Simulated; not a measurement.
# Nudged elastic band, with input and output: CH₂BrClO₂Si

The run: nudged elastic band of CH₂BrClO₂Si, SMILES O=C(O)[SiH](Cl)Br. Method and program: RKS BLYP/def2-SVP.

It belongs to a series of runs on one base structure; here: band between the two ends. Figures and captions count atoms from 1; the log counts them from 0 in places.

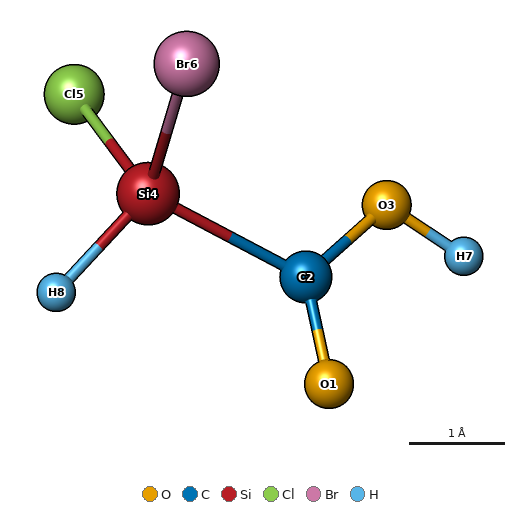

**Figure 1.** The structure as given in the input (ball-and-stick view, seen at a tilt; atoms are numbered from 1 in the order of the input). Bond lengths as drawn: Br–Si 2.25 Å, Cl–Si 2.09 Å, C–O 1.22 to 1.36 Å, C–Si 1.94 Å, H–O 0.99 Å and H–Si 1.49 Å.

Key numbers

```csv
quantity,value
outcome,converged
"highest image above the start",0.039 eV
"highest image above the end",0.013 eV
hardware,"2 threads of Arm Neoverse V1, 24 GiB of memory available, shared host"
wall time,5.4 min (CPU time 11 min)
peak memory,0.17 GiB
```

Whether the highest image is a saddle point, and of what order, was not checked.

Input file
```yaml
crystal:
  periodic: [false, false, false]
  atoms:
    - { symbol: O, position_ang: [0.425719, -1.525346, 1.162609] }
    - { symbol: C, position_ang: [0.563294, -0.578484, 0.408289] }
    - { symbol: O, position_ang: [1.764753, -0.032241, 0.081275] }
    - { symbol: Si, position_ang: [-0.968146, 0.305932, -0.394152] }
    - { symbol: Cl, position_ang: [-0.619387, 0.763094, -2.398488] }
    - { symbol: Br, position_ang: [-1.390845, 2.164825, 0.805343] }
    - { symbol: H, position_ang: [2.453077, -0.544899, 0.572435] }
    - { symbol: H, position_ang: [-2.136264, -0.610081, -0.29301] }
basis:
  gaussian: { orbitals: def2-SVP }
hamiltonian:
  xc: blyp
neb:
  order_check: false
  images: 5
  f_tol: 0.03
  max_iterations: 60
  initial_path: idpp
  optimiser: lbfgs
  climbing: immediate
  final_atoms:
    - { symbol: O, position_ang: [1.84756578, -0.03959049, -0.63350791] }
    - { symbol: C, position_ang: [0.85999548, -0.27365094, 0.03295144] }
    - { symbol: O, position_ang: [0.88239817, -0.95937397, 1.21569396] }
    - { symbol: Si, position_ang: [-0.9556229, 0.29847928, -0.38233548] }
    - { symbol: Cl, position_ang: [-1.07751327, 0.55186074, -2.44030817] }
    - { symbol: Br, position_ang: [-1.30561657, 2.24157662, 0.69923242] }
    - { symbol: H, position_ang: [1.82645932, -1.19086018, 1.39615154] }
    - { symbol: H, position_ang: [-1.98546501, -0.68564105, 0.0564232] }
```

Launch command:
```bash
dft run input.yaml --threads 2 --pin off --max-ram 3072MiB --backend cpu --events-out ev --progress --plain --runs-dir out
```

The program's output
```
Engine: dft, aarch64-unknown-linux-gnu
Functional definition: BLYP
  parameter beta = 0.0042
  parameter a = 0.04918
  parameter b = 0.132
  parameter c = 0.2533
  parameter d = 0.349
  exchange = b88_x(beta = beta)
  correlation = lyp_c(a = a, b = b, c = c, d = d)
1296 factors; their error is unknown
mean field evaluation 1: about -95587.4450 eV, gradient 5.9e1 eV
mean field evaluation 2: about -95531.6724 eV, gradient 1.6e2 eV
mean field evaluation 4: about -95593.1355 eV, gradient 1.8e1 eV
mean field evaluation 8: about -95593.7581 eV, gradient 1.7e-1 eV
mean field evaluation 16: about -95593.6444 eV, gradient 1.3e-3 eV
mean field -95593.64443285 eV, -3513.0016372077 hartree, gradient 4.3e-5 eV, S^2 0.000000; 0 other end points of the search recorded, 0 dependent functions left out
the calculation of the forces begins
reference -95593.64477752 eV, -3513.0016498741 hartree; 45, 45 occupied and 75, 75 virtual orbitals, 1296 factors
1296 factors; their error is unknown
mean field evaluation 32: about -95593.6192 eV, gradient 3.7e-2 eV
mean field -95593.61917012 eV, -3513.0007088196 hartree, gradient 7.0e-5 eV, S^2 0.000000; 0 other end points of the search recorded, 0 dependent functions left out
[... from here on the field's lines of each further geometry are left out, up to the last ...]
NEB iter   1: max|band force component| = 6.222e-1 eV/Å  barrier→ = 0.1028 eV  barrier← = 0.0775 eV  CI = image 3  Δτ_max = 0.0121 Å  (208 SCF iters)
NEB iter   2: max|band force component| = 3.623e-1 eV/Å  barrier→ = 0.0846 eV  barrier← = 0.0594 eV  CI = image 3  Δτ_max = 0.0146 Å  (156 SCF iters)
NEB iter   3: max|band force component| = 4.619e-1 eV/Å  barrier→ = 0.0687 eV  barrier← = 0.0434 eV  CI = image 3  Δτ_max = 0.0077 Å  (158 SCF iters)
NEB iter   4: max|band force component| = 5.042e-1 eV/Å  barrier→ = 0.0635 eV  barrier← = 0.0382 eV  CI = image 3  Δτ_max = 0.0089 Å  (158 SCF iters)
NEB iter   5: max|band force component| = 5.254e-1 eV/Å  barrier→ = 0.0600 eV  barrier← = 0.0347 eV  CI = image 3  Δτ_max = 0.0095 Å  (159 SCF iters)
NEB iter   6: max|band force component| = 5.993e-1 eV/Å  barrier→ = 0.0570 eV  barrier← = 0.0317 eV  CI = image 3  Δτ_max = 0.0113 Å  (159 SCF iters)
NEB iter   7: max|band force component| = 6.357e-1 eV/Å  barrier→ = 0.0556 eV  barrier← = 0.0304 eV  CI = image 4  Δτ_max = 0.0123 Å  (159 SCF iters)
NEB iter   8: max|band force component| = 7.393e-1 eV/Å  barrier→ = 0.0549 eV  barrier← = 0.0297 eV  CI = image 4  Δτ_max = 0.0149 Å  (157 SCF iters)
NEB iter   9: max|band force component| = 7.906e-1 eV/Å  barrier→ = 0.0553 eV  barrier← = 0.0300 eV  CI = image 4  Δτ_max = 0.0165 Å  (158 SCF iters)
NEB iter  10: max|band force component| = 9.401e-1 eV/Å  barrier→ = 0.0553 eV  barrier← = 0.0300 eV  CI = image 4  Δτ_max = 0.0086 Å  (156 SCF iters)
NEB iter  11: max|band force component| = 1.424e-1 eV/Å  barrier→ = 0.0492 eV  barrier← = 0.0239 eV  CI = image 4  Δτ_max = 0.0014 Å  (157 SCF iters)
NEB iter  12: max|band force component| = 1.410e-1 eV/Å  barrier→ = 0.0487 eV  barrier← = 0.0235 eV  CI = image 4  Δτ_max = 0.0928 Å  (103 SCF iters)
NEB iter  13: max|band force component| = 1.914e0 eV/Å  barrier→ = 0.0718 eV  barrier← = 0.0465 eV  CI = image 5  Δτ_max = 0.0330 Å  (152 SCF iters)
NEB iter  14: max|band force component| = 2.087e0 eV/Å  barrier→ = 0.0726 eV  barrier← = 0.0473 eV  CI = image 5  Δτ_max = 0.0176 Å  (158 SCF iters)
NEB iter  15: max|band force component| = 1.999e-1 eV/Å  barrier→ = 0.0417 eV  barrier← = 0.0164 eV  CI = image 4  Δτ_max = 0.0036 Å  (161 SCF iters)
NEB iter  16: max|band force component| = 2.125e-1 eV/Å  barrier→ = 0.0411 eV  barrier← = 0.0158 eV  CI = image 4  Δτ_max = 0.0041 Å  (156 SCF iters)
NEB iter  17: max|band force component| = 2.559e-1 eV/Å  barrier→ = 0.0406 eV  barrier← = 0.0153 eV  CI = image 4  Δτ_max = 0.0049 Å  (151 SCF iters)
NEB iter  18: max|band force component| = 2.746e-1 eV/Å  barrier→ = 0.0402 eV  barrier← = 0.0149 eV  CI = image 4  Δτ_max = 0.0055 Å  (155 SCF iters)
NEB iter  19: max|band force component| = 3.157e-1 eV/Å  barrier→ = 0.0399 eV  barrier← = 0.0146 eV  CI = image 4  Δτ_max = 0.0066 Å  (151 SCF iters)
NEB iter  20: max|band force component| = 3.604e-1 eV/Å  barrier→ = 0.0396 eV  barrier← = 0.0144 eV  CI = image 4  Δτ_max = 0.0075 Å  (151 SCF iters)
NEB iter  21: max|band force component| = 3.986e-1 eV/Å  barrier→ = 0.0394 eV  barrier← = 0.0142 eV  CI = image 4  Δτ_max = 0.0039 Å  (149 SCF iters)
NEB iter  22: max|band force component| = 5.815e-2 eV/Å  barrier→ = 0.0395 eV  barrier← = 0.0142 eV  CI = image 4  Δτ_max = 0.0005 Å  (145 SCF iters)
NEB iter  23: max|band force component| = 5.421e-2 eV/Å  barrier→ = 0.0394 eV  barrier← = 0.0141 eV  CI = image 4  Δτ_max = 0.0056 Å  (103 SCF iters)
NEB iter  24: max|band force component| = 1.134e-1 eV/Å  barrier→ = 0.0387 eV  barrier← = 0.0134 eV  CI = image 4  Δτ_max = 0.0023 Å  (157 SCF iters)
NEB iter  25: max|band force component| = 1.269e-1 eV/Å  barrier→ = 0.0387 eV  barrier← = 0.0134 eV  CI = image 4  Δτ_max = 0.0028 Å  (132 SCF iters)
NEB iter  26: max|band force component| = 1.491e-1 eV/Å  barrier→ = 0.0387 eV  barrier← = 0.0134 eV  CI = image 4  Δτ_max = 0.0031 Å  (142 SCF iters)
NEB iter  27: max|band force component| = 1.690e-1 eV/Å  barrier→ = 0.0386 eV  barrier← = 0.0134 eV  CI = image 4  Δτ_max = 0.0016 Å  (141 SCF iters)
the calculation of the forces begins
reference -95593.61238706 eV, -3513.0004595467 hartree; 45, 45 occupied and 75, 75 virtual orbitals, 1296 factors
1296 factors; their error is unknown
mean field evaluation 1120: about -95593.6058 eV, gradient 3.7e-5 eV
mean field -95593.60579952 eV, -3513.0002174591 hartree, gradient 1.8e-5 eV, S^2 0.000000; 1 other end points of the search recorded, 0 dependent functions left out
the calculation of the forces begins
reference -95593.60614524 eV, -3513.0002301642 hartree; 45, 45 occupied and 75, 75 virtual orbitals, 1296 factors
NEB iter  28: max|band force component| = 2.472e-2 eV/Å  barrier→ = 0.0386 eV  barrier← = 0.0134 eV  CI = image 4  Δτ_max = 0.0000 Å  (271 SCF iters)
```

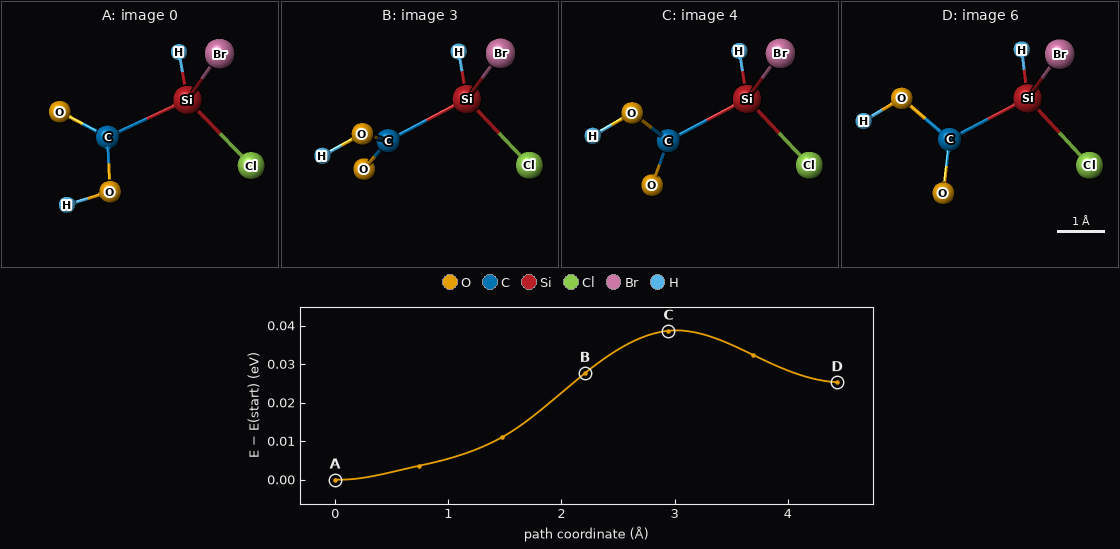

**Figure 2.** Images of the last band (counted from 0; ball-and-stick, seen at a tilt) above the energy along the path; the line is a cubic interpolation that uses the forces. The highest image is number 4, 0.039 eV above the start and 0.013 eV above the end (the climbing image); the end lies 0.025 eV above the start. The path is 4.44 Å long. The band converged in 28 iterations.

```
Total energy: -95593.60614524 eV, -3513.0002301642 hartree
Atom 0 at     1.121322    -1.604462    -0.140034 Å, force     0.015605    -0.008768     0.014801 eV/Å
Atom 1 at     0.644126    -0.569701     0.285639 Å, force     0.003561    -0.007592    -0.001982 eV/Å
Atom 2 at     1.029871     0.026029     1.448186 Å, force    -0.001351     0.001543    -0.005806 eV/Å
Atom 3 at    -0.838220     0.344660    -0.591137 Å, force    -0.001396     0.003593     0.006275 eV/Å
Atom 4 at    -0.683751    -0.052392    -2.625760 Å, force     0.002406     0.005139     0.007879 eV/Å
Atom 5 at    -0.798666     2.556194    -0.185806 Å, force    -0.008557     0.009706    -0.005996 eV/Å
Atom 6 at     1.741533    -0.538831     1.838416 Å, force    -0.004398    -0.006780    -0.013017 eV/Å
Atom 7 at    -2.124014    -0.218696    -0.085203 Å, force    -0.005871     0.003158    -0.002154 eV/Å
Dipole moment:     0.026218     0.012200     0.365270 e Å
this run last wrote the band of iteration 28 to [file]
```

The last band as extended XYZ (Å, eV, eV/Å)
```
8
Properties=species:S:1:pos:R:3:forces:R:3 image=0 energy=-95593.64443
O     0.4257   -1.5253    1.1626    0.0064   0.0044   0.0003
C     0.5633   -0.5785    0.4083   -0.0086  -0.0018  -0.0061
O     1.7648   -0.0322    0.0813   -0.0004  -0.0121   0.0126
Si   -0.9681    0.3059   -0.3942    0.0006  -0.0039   0.0046
Cl   -0.6194    0.7631   -2.3985    0.0005   0.0050  -0.0039
Br   -1.3908    2.1648    0.8053    0.0001   0.0015  -0.0026
H     2.4531   -0.5449    0.5724   -0.0006   0.0069  -0.0064
H    -2.1363   -0.6101   -0.2930    0.0020  -0.0001   0.0014
8
Properties=species:S:1:pos:R:3:forces:R:3 image=1 energy=-95593.64087
O     0.4870   -1.7403    0.7962    0.0162   0.0013   0.0048
C     0.5641   -0.5944    0.3893   -0.0003  -0.0049   0.0039
O     1.6926    0.1615    0.4477   -0.0026   0.0018  -0.0057
Si   -0.9602    0.2934   -0.4238   -0.0014   0.0001   0.0024
Cl   -0.6214    0.5023   -2.4728    0.0104  -0.0002   0.0040
Br   -1.3109    2.2910    0.5522   -0.0069   0.0008  -0.0006
H     2.3913   -0.3961    0.8701   -0.0083  -0.0065  -0.0072
H    -2.1503   -0.5745   -0.2146   -0.0070   0.0077  -0.0015
8
Properties=species:S:1:pos:R:3:forces:R:3 image=2 energy=-95593.63344
O     0.6245   -1.8091    0.4083    0.0142   0.0011   0.0127
C     0.5785   -0.5921    0.3585   -0.0006  -0.0128   0.0050
O     1.5479    0.2296    0.8384    0.0011  -0.0008  -0.0081
Si   -0.9378    0.2954   -0.4696    0.0017   0.0080   0.0047
Cl   -0.6258    0.2711   -2.5328    0.0131   0.0004   0.0061
Br   -1.1944    2.3973    0.2875   -0.0261   0.0110  -0.0033
H     2.2565   -0.3483    1.2148   -0.0064  -0.0156  -0.0167
H    -2.1573   -0.5010   -0.1608    0.0029   0.0087  -0.0003
8
Properties=species:S:1:pos:R:3:forces:R:3 image=3 energy=-95593.61675
O     0.8379   -1.7563    0.0872    0.0065  -0.0075   0.0210
C     0.6089   -0.5821    0.3182    0.0015  -0.0149   0.0010
O     1.3230    0.1784    1.1887    0.0061   0.0010  -0.0100
Si   -0.8917    0.3136   -0.5360    0.0015   0.0103   0.0072
Cl   -0.6505    0.0895   -2.5928    0.0113   0.0046   0.0098
Br   -1.0197    2.4843    0.0342   -0.0275   0.0179  -0.0064
H     2.0280   -0.4022    1.5677   -0.0021  -0.0139  -0.0177
H    -2.1437   -0.3824   -0.1228    0.0028   0.0026  -0.0049
8
Properties=species:S:1:pos:R:3:forces:R:3 image=4 energy=-95593.60580
O     1.1213   -1.6045   -0.1400    0.0156  -0.0088   0.0148
C     0.6441   -0.5697    0.2856    0.0036  -0.0076  -0.0020
O     1.0299    0.0260    1.4482   -0.0014   0.0015  -0.0058
Si   -0.8382    0.3447   -0.5911   -0.0014   0.0036   0.0063
Cl   -0.6838   -0.0524   -2.6258    0.0024   0.0051   0.0079
Br   -0.7987    2.5562   -0.1858   -0.0086   0.0097  -0.0060
H     1.7415   -0.5388    1.8384   -0.0044  -0.0068  -0.0130
H    -2.1240   -0.2187   -0.0852   -0.0059   0.0032  -0.0022
8
Properties=species:S:1:pos:R:3:forces:R:3 image=5 energy=-95593.61205
O     1.4281   -1.3325   -0.2655    0.0104   0.0109   0.0139
C     0.6708   -0.5486    0.2710    0.0116  -0.0122  -0.0083
O     0.7228   -0.2239    1.5963   -0.0103  -0.0005  -0.0011
Si   -0.7994    0.3769   -0.6180   -0.0021  -0.0024   0.0005
Cl   -0.7367   -0.1686   -2.6202   -0.0082   0.0015   0.0003
Br   -0.5518    2.6003   -0.3707    0.0074  -0.0024   0.0010
H     1.4720   -0.7356    1.9893   -0.0043   0.0019  -0.0084
H    -2.1136   -0.0253   -0.0379   -0.0045   0.0032   0.0021
8
Properties=species:S:1:pos:R:3:forces:R:3 image=6 energy=-95593.61917
O     1.8863   -0.3279   -0.3903    0.0085   0.0029  -0.0088
C     0.8024   -0.3827    0.1542   -0.0055  -0.0058   0.0131
O     0.5843   -0.9872    1.3611   -0.0050   0.0012  -0.0010
Si   -0.8499    0.4014   -0.5175   -0.0003   0.0027  -0.0049
Cl   -0.6855    0.5352   -2.5837    0.0001   0.0004   0.0015
Br   -1.0480    2.4399    0.4171    0.0002   0.0004  -0.0003
H     1.4571   -1.3319    1.6720    0.0031  -0.0003  -0.0004
H    -2.0546   -0.4040   -0.1686   -0.0013  -0.0014   0.0008
```
